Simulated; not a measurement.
# C₁₈H₁₈LaN₃O₆: what the fields show

```xyz
46

La   -0.0027   -0.0010    0.0045
O     0.4702   -0.4926    2.3316
C     1.4088   -0.3887    3.1841
C     1.1497   -0.8842    4.5855
C     2.6940    0.1767    2.8728
C     3.6705    0.2414    3.9115
N     4.4771    0.2972    4.7666
C     3.0508    0.6807    1.5739
C     4.4325    1.2503    1.3665
O     2.2553    0.6700    0.5812
H     1.8809   -1.6712    4.8630
H     1.2872   -0.0654    5.3215
H     0.1227   -1.2845    4.6551
H     5.2077    0.4926    1.6026
H     4.5426    1.5885    0.3209
H     4.6126    2.0987    2.0584
O    -2.3323    0.4654    0.4916
C    -3.1877    1.4011    0.3851
C    -4.5899    1.1370    0.8753
C    -2.8784    2.6882   -0.1771
C    -3.9200    3.6613   -0.2449
N    -4.7780    4.4647   -0.3031
C    -1.5783    3.0503   -0.6741
C    -1.3727    4.4336   -1.2403
O    -0.5831    2.2578   -0.6607
H    -4.8705    1.8635    1.6655
H    -5.3242    1.2777    0.0556
H    -4.6588    0.1078    1.2703
H    -1.6112    5.2065   -0.4809
H    -0.3267    4.5466   -1.5764
H    -2.0636    4.6148   -2.0892
O    -0.4868   -2.3293   -0.4717
C    -0.3801   -3.1805   -1.4113
C    -0.8692   -4.5842   -1.1530
C     0.1841   -2.8658   -2.6961
C     0.2527   -3.9032   -3.6737
N     0.3117   -4.7576   -4.4809
C     0.6826   -1.5645   -3.0516
C     1.2494   -1.3527   -4.4338
O     0.6679   -0.5726   -2.2550
H    -1.6566   -4.8638   -1.8829
H    -0.0478   -5.3168   -1.2934
H    -1.2671   -4.6569   -0.1253
H     0.4909   -1.5889   -5.2081
H     1.5846   -0.3059   -4.5423
H     2.0992   -2.0420   -4.6170
```

Geometry: PBE-D4/def2-SVP; core potentials replace the inner electrons of La.

The calculation used RKS PBE0-D4/def2-TZVP.

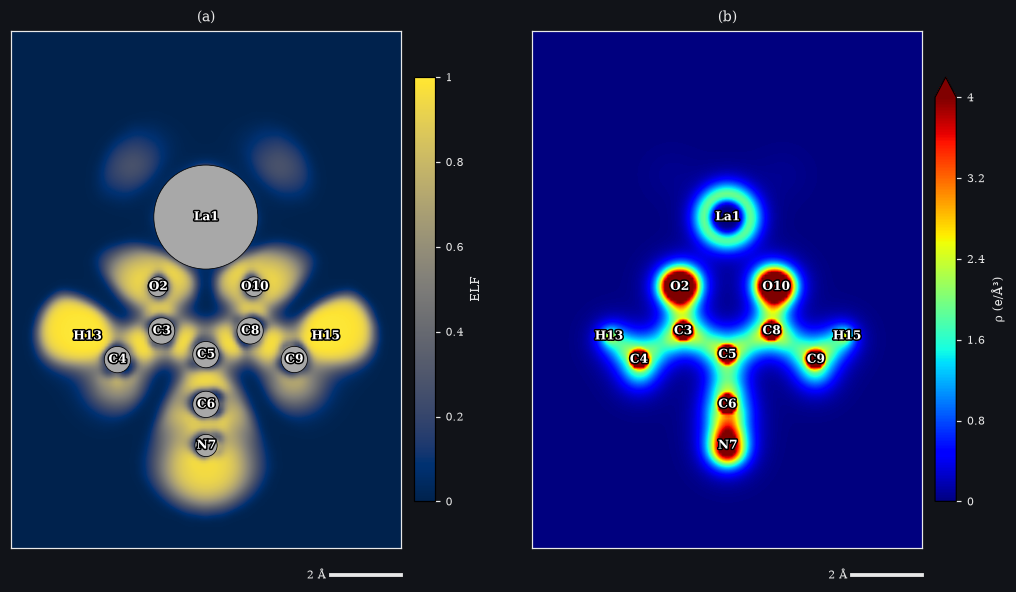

Figure 1. (a) electron localisation function; (b) electron density on the plane of atoms O2, C3 and C4. Grey discs cover the atomic cores in the ELF map.

**Interpret the plot.**

Atoms in the plane: La, O, C, N and H.
C–N (1.18 Å): ρ at the midpoint is about 3.5 e/Å³; the ELF peaks at about 0.85 between the atoms (a multiple bond).
C–O (1.27 Å): the density is about 2.9 e/Å³ at the midpoint; the ELF peaks at about 0.85 between the atoms (a short, strongly polar bond).
C–C (1.44 Å): ρ at the midpoint is about 2 e/Å³; the ELF peaks at about 0.95 between the atoms; a covalent bond.
La–O (2.43 Å): ρ at the midpoint is about 0.42 e/Å³, with its minimum of 0.37 e/Å³ about 1.3 Å from La; the ELF is about 0.20 at the midpoint: a closed-shell, largely ionic contact.
C–H (1.10 Å): ρ at the midpoint is about 2 e/Å³; the ELF climbs to about 1 towards the hydrogen, as it does in any bond to H: an ordinary covalent bond to hydrogen.
The ELF also peaks beside N7, away from the bonds: lone-pair regions.

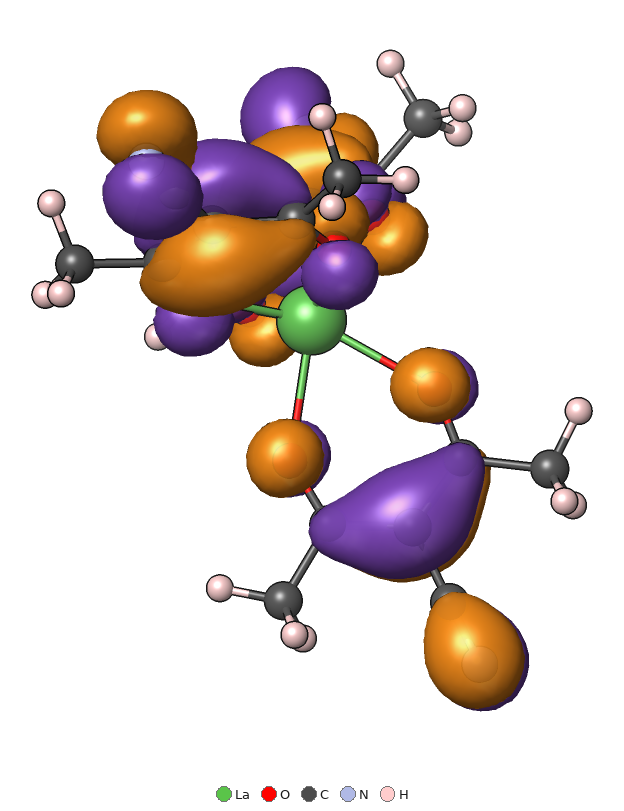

Figure 2. One frontier orbital at ±0.06 Å⁻³ᐟ² (orange and purple are the two phases), seen at an oblique angle.

**Which orbital is it: HOMO or LUMO?**

The HOMO, at −7.24 eV. By Hirshfeld shares it lies mainly on C5 (about 10 %), C20 (about 10 %), C35 (about 10 %), N37 (about 5 %), N22 (about 5 %) and N7 (about 5 %).

The PBE0-D4/def2-TZVP single point behind this (46 atoms in its input) took 8.5 s (wall time) on one NVIDIA H100 GPU, with 2 threads of AMD EPYC 7R13. The command was `dft run in.yaml --threads 2 --pin off --events-out ev --progress --plain --max-ram 32768MiB --backend cuda --devices 0, --max-vram 18GiB`. The host and GPU were shared, so the time is rough. The program was a development build.
